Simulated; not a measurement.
# NbB₂/ScN/MgB₂, plane by plane

A film of ScN between NbB₂ and MgB₂, with empty space beyond the electrodes. The picture shows the structure after relaxing the atoms with PBE.

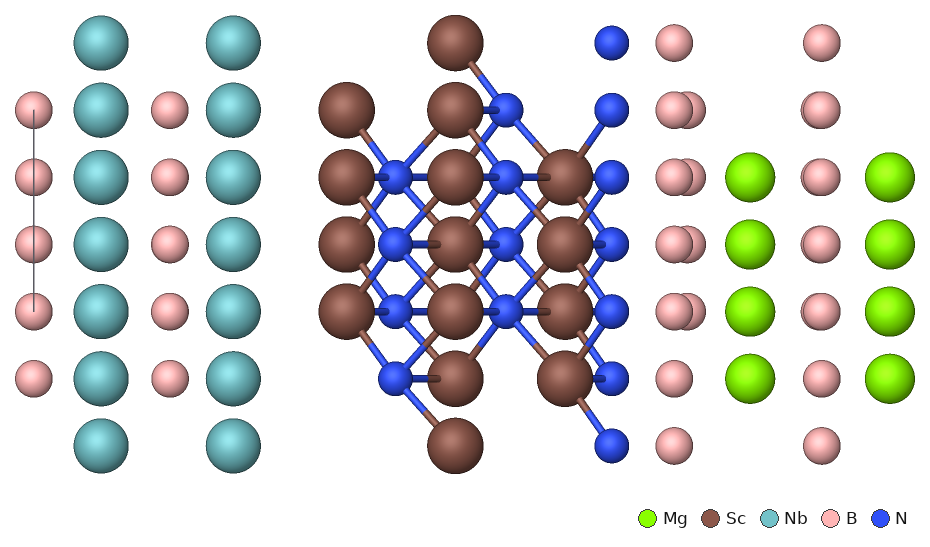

ScN has the rock-salt structure here. Left to right the picture shows four planes of NbB₂, six planes that each hold Sc or N, and four planes of MgB₂. From its first to its last plane the ScN film measures 6.31 Å. Next to it the electrodes' nearest planes stand 2.70 Å away on the left and 1.64 Å on the right. To share one net in the plane, the materials are stretched (+) or compressed (−) along the interface: NbB₂ by +2.8 % and MgB₂ by +4.1 %.

| plane | atoms | distance to the next (Å) |
| --- | --- | --- |
| 1 | 2 B | 1.60 |
| 2 | 1 Nb | 1.64 |
| 3 | 2 B | 1.51 |
| 4 | 1 Nb | 2.70 |
| 5 | 1 Sc | 1.16 |
| 6 | 1 N | 1.43 |
| 7 | 1 Sc | 1.21 |
| 8 | 1 N | 1.40 |
| 9 | 1 Sc | 1.11 |
| 10 | 1 N | 1.64 |
| 11 | 2 B | 1.65 |
| 12 | 1 Mg | 1.68 |
| 13 | 2 B | 1.65 |
| 14 | 1 Mg |  |

The run (relaxation of atoms, PBE, Mg2Sc3Nb2B8N3, 18 atoms, k-mesh 8×8×1, cutoff 420 eV) took 32 s on 4 threads of Arm Neoverse V2, shared host.
